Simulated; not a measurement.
# One crystal, many levels of theory: PtSe2/PtSe2 (1T bilayer), part 2 of 2

Aim: the gap of PtSe2/PtSe2 (1T bilayer) at several levels of theory on one structure, with the time that each takes.

Density functionals, hybrids and G0W0, plane waves, PAW. Known limits of the many-body steps: finite bands, screening cutoff and k mesh; no spin-orbit coupling in G0W0; no spin polarisation.

So far. Step 4 (HSE06 on the 6×6×1 mesh): Over mesh and listed points the gap is 1.192 eV, from k = (0.067, 0.067, 0.000) to k = (0.250, 0.000, 0.000). The least direct gap found is 1.680 eV, at k = (0.200, 0.000, 0.000). On the 6×6×1 mesh alone the same run gives 1.545 eV, so that mesh misses an edge of HSE06: 1.545 − 1.192 = +0.353 eV. HSE06 against PBE: 1.192 − 0.660 = +0.532 eV, with the same mesh, files and cutoff, and both edges at the same k points.

In doubt: masses and optical values from hybrid runs of this build are listed as unsure (step 6), which bears on the screening that GW takes from such a start.

### 6. G0W0@HSE06, 6×6×1 mesh, 323 empty bands, screening to 45 eV

This step: G0W0 on HSE06, plane waves, PAW.

Input file input.yaml:

```yaml
crystal:
  lattice:
    - [3.7095733006, 0.0, 0.0]
    - [-1.8547866503, 3.2125847155, 0.0]
    - [0.0, 0.0, 39.6]
  atoms:
    - { symbol: Pt, position: [0.0, 0.0, 0.429850082] }
    - { symbol: Se, position: [0.3333333333, 0.6666666667, 0.4631258126] }
    - { symbol: Se, position: [0.6666666667, 0.3333333333, 0.3963541962] }
    - { symbol: Pt, position: [0.3333333333, 0.6666666667, 0.570149918] }
    - { symbol: Se, position: [0.6666666667, 0.3333333333, 0.6036458038] }
    - { symbol: Se, position: [0.0, 0.0, 0.5368741874] }
  periodic: [true, true, false]
kpoints:
  mp_grid: { grid: [6, 6, 1] }
hamiltonian:
  xc: hse06
scf:
  occupations: { method: fixed }
gw:
  n_empty_bands: 323
  ecut_chi: 45
  qp_bands: [v2, c2]
  qp_kpoints: band_edges
  screening: { model: contour_deformation }
```

The run is started by

```
> dft run input.yaml --threads 8 --pin off --max-ram 17510MiB --backend cpu --events-out ev --progress --plain --runs-dir out
```

Numbers of over 12 decimals in the logs are rounded to 6 here.

Output:

```text
[...]
Crystal: 6 atoms, lattice volume = 471.926 Å³
Basis set: ecut = 420 eV, 9289 PW (Γ)
Bands: 60, of which v1, the nominal top of the filled ones, is band 50 counted from 1 (49 counted from 0)
Symmetry: 12 space group operations
[...]
k-points: 7 of 36
[...]
SCF iter   1: F=—  HF=-46924.654990 eV  |F-HF|=—  |Δ(HF+E_count)|=         —  Δρ=2.99e-3  dr2=7.04e-2  ethr=1.77e-3  ⟨swp⟩=16.3  Hψ=2103  notcnv=0
[...]
1    51     -4.0026   -15.8197    -2.3825   -18.8831  0.7663    -3.3100    -3.3217  root
     1    52     -3.6916   -15.8892    -2.4732   -19.0626  0.7609    -2.9772    -2.9914  root
[...]
6    49     -7.5306   -23.6334     3.0903   -21.0619  0.7360    -7.0195    -7.0118  root
     6    50     -7.5306   -23.6334     3.0903   -21.0619  0.7360    -7.0195    -7.0118  root
     6    51     -4.1620   -15.0689    -2.6200   -18.3104  0.7634    -3.5309    -3.5406  root
     6    52     -3.7523   -15.6817    -2.7369   -19.0973  0.7556    -3.0600    -3.0736  root
[key lines of the parts left out:]
Free energy (F): -46935.131561 eV
Fermi energy:    -5.707485 eV
```

Elapsed: 6.4 min, on 8 threads of Arm Neoverse V2, shared host; peak memory 9.4 GiB; 48 min of CPU time.

This step gave:

```yaml
bands_summed: 373
plane_waves_in_the_screening_matrix: 295
g0w0_gap_over_the_corrected_points: 1.819 eV
k_of_the_valence_top: 0, 0.1667, 0
k_of_the_conduction_bottom: 0.3333, 0.3333, 0
starting_gap_on_the_mesh: 1.545 eV
z_at_the_valence_top: 0.7607
z_at_the_conduction_bottom: 0.7634
least_direct_g0w0_gap_over_the_corrected_points: 2.038 eV
```

Over 6 of 7 irreducible mesh points the G0W0 gap is 1.819 eV, from k = (0.000, 0.167, 0.000) to k = (0.333, 0.333, 0.000). The HSE06 gap of this run on the mesh is 1.545 eV. The two states that bound the G0W0 gap lie that far apart at the start, so the correction of the gap is 1.819 − 1.545 = +0.274 eV. G0W0@HSE06 against G0W0@PBE with 746 bands: 1.819 − 1.510 = +0.309 eV. The runs also differ in empty bands (696 and 323) and screening cutoff (eV) (75.0 and 45), so how much of this comes from the start alone is not known.

### 7. Gap and time by level

Each gap is the least one over the points named; times are wall times on shared hosts, not benchmarks. A G0W0 time includes the run's own self-consistent start. Runs with listed points see these and the mesh alone, so an edge that moves elsewhere is missed. Rows marked * are further runs, not shown as steps, whose inputs differ from the G0W0 step on the same start in the columns given; solver thresholds can differ too.

| level | mesh | files, cutoff | bands summed, screening | points | gap (eV) | valence top | conduction bottom | least direct gap (eV) | time |
| --- | --- | --- | --- | --- | --- | --- | --- | --- | --- |
| PBE | 6×6×1 | soft_2 PAW, 420 eV | - | mesh and path | 0.660 | (0.067, 0.067, 0.000) | (0.250, 0.000, 0.000) | 1.104 | 3.8 s |
| PBE+SOC | 6×6×1 | soft_2 PAW, 420 eV | - | mesh and listed points | 0.642 | (0.067, 0.067, 0.000) | (0.250, 0.000, 0.000) | 1.035 | 26 s |
| HSE06 | 6×6×1 | soft_2 PAW, 420 eV | - | mesh and listed points | 1.192 | (0.067, 0.067, 0.000) | (0.250, 0.000, 0.000) | 1.680 | 2.1 min |
| G0W0@PBE* | 6×6×1 | soft_2 PAW, 420 eV | 331, 41 eV | 6 of 7 irreducible mesh points | 1.435 | (0.000, 0.167, 0.000) | (0.333, 0.333, 0.000) | 1.647 | 70 s |
| G0W0@PBE | 6×6×1 | soft_2 PAW, 420 eV | 746, 75 eV | 6 of 7 irreducible mesh points | 1.510 | (0.000, 0.167, 0.000) | (0.333, 0.333, 0.000) | 1.715 | 5.7 min |
| G0W0@HSE06 | 6×6×1 | soft_2 PAW, 420 eV | 373, 45 eV | 6 of 7 irreducible mesh points | 1.819 | (0.000, 0.167, 0.000) | (0.333, 0.333, 0.000) | 2.038 | 6.4 min |

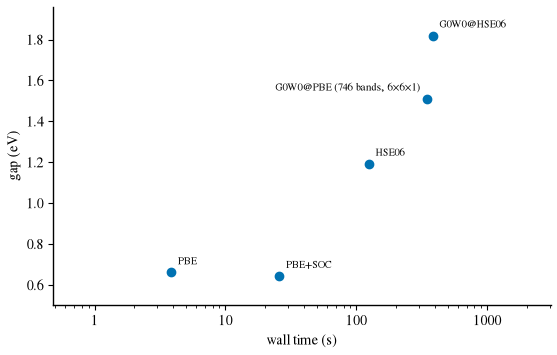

Gap against wall time for the runs shown as steps.

### 8. What came out

```yaml
pbe_over_mesh_and_path: 0.660 eV
pbe_soc_over_mesh_and_listed_points: 0.642 eV
hse06_over_mesh_and_listed_points: 1.192 eV
g0w0_pbe_746_bands_6x6x1_over_6_of_7_irreducible_mesh_points: 1.510 eV
g0w0_hse06_over_6_of_7_irreducible_mesh_points: 1.819 eV
known_limits: finite bands, screening cutoff and k mesh; no spin-orbit coupling in G0W0; no spin polarisation
```

What this shows: The rows run from 0.642 eV (PBE+SOC) to 1.819 eV (G0W0@HSE06). They differ in bands and screening cutoff of G0W0 and the points over which the gap was sought as well as in level, so only pairs that share these are like for like. PBE+SOC against PBE: 0.642 − 0.660 = −0.018 eV, with the same mesh, set of files (read in its fully relativistic form for the spin-orbit run) and cutoff, and both edges at the same k points. The spin-orbit run sees mesh and listed points alone, so its gap is an upper bound: the coupling can move an edge off these points, and the change over the zone, its sign included where it is small, is not known. HSE06 against PBE: 1.192 − 0.660 = +0.532 eV, with the same mesh, files and cutoff, and both edges at the same k points. G0W0@PBE (746 bands, 6×6×1) moves the gap of its own start on the mesh by 1.510 − 0.954 = +0.556 eV, between the same two levels. Over mesh and path, PBE puts the valence top at k = (0.067, 0.067, 0.000) and conduction bottom at k = (0.250, 0.000, 0.000), where no G0W0 correction was computed. The G0W0 gap over the whole zone is therefore not known from this run; at its settings it can only be equal to or under the 1.510 eV found, and no correction is carried over from another point. For the start itself the gap is 0.660 eV over mesh and path and 0.954 eV on the mesh of the G0W0 run. G0W0@HSE06 moves the gap of its own start on the mesh by 1.819 − 1.545 = +0.274 eV, between the same two levels. Over mesh and listed points, HSE06 puts the valence top at k = (0.067, 0.067, 0.000) and conduction bottom at k = (0.250, 0.000, 0.000), where no G0W0 correction was computed. The G0W0 gap over the whole zone is therefore not known from this run; at its settings it can only be equal to or under the 1.819 eV found, and no correction is carried over from another point. For the start itself the gap is 1.192 eV over mesh and listed points and 1.545 eV on the mesh of the G0W0 run. What spin-orbit coupling does to the G0W0 levels was not computed, so no sum with the G0W0 gap is formed. For G0W0@PBE: from 331 bands and 41 eV to 746 bands and 75 eV the gap moves by 1.510 − 1.435 = +0.075 eV; bands and screening cutoff rise together, so their parts are not told apart. Two runs can't test a law of convergence, so the limit is not known. The other G0W0 rows are shown at one basis each (373 bands), so their distance from the limit is not known here. The G0W0 runs are scalar-relativistic. The runs have no spin polarisation, and the cell holds Pt; whether a magnetic state lies lower is not shown here. Where d states form a band edge, one-shot GW is known to depend on its start; the orbital character of the edges was not analysed here. No pair of G0W0 runs that differ in the mesh alone is shown (6×6×1 is a supercell whose nearest images lie 22 Å apart), so the error from the mesh is not known here. G0W0 is shown with one set of atomic data (soft_2 PAW), so the error from the files is not known here.

[Paths, hosts, dates, memory and timing lines, banners, echoed tables and standing remarks are left out of the program output.]

[Logs are printed without paths, hosts, clocks, repeated set-up lines and the standing remarks that a program may print on its own settings, such as how far it seeks lower states.]

[Runs of the session that timed out or met a known fault of the program may be left out.]

[Cells called generated may have been cut or substituted from an entry of the Crystallography Open Database or the Materials Project.]

[Hosts, paths, dates, database ids (printed as entryN), source tags and the programs' standing remarks are cut or masked in the printed files.]
